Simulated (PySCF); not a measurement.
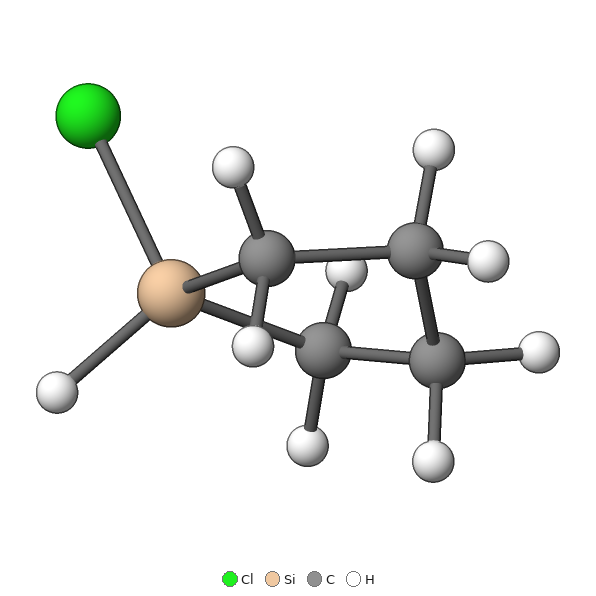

Simulated data, not a measurement (program: PySCF).

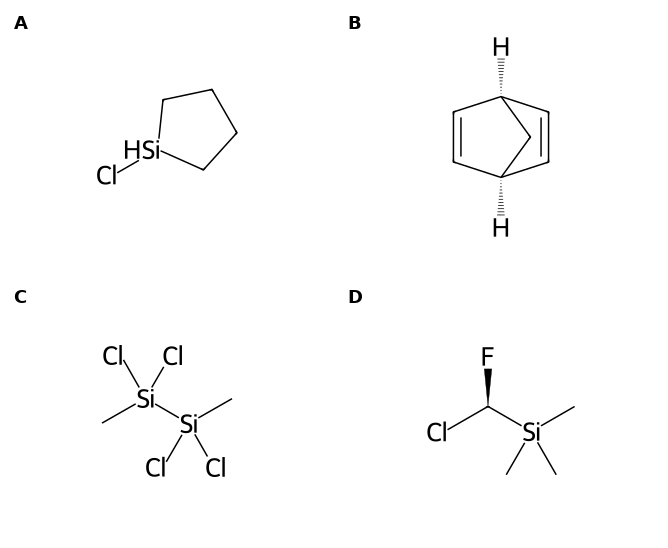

**Which structural formula matches the 3D model?**

A, `Cl[SiH]1CCCC1`.

Run times: 4 timed runs behind this (inputs of 14 to 17 atoms) took 41 s to 4.5 min of wall time each, on one thread (processor not recorded).
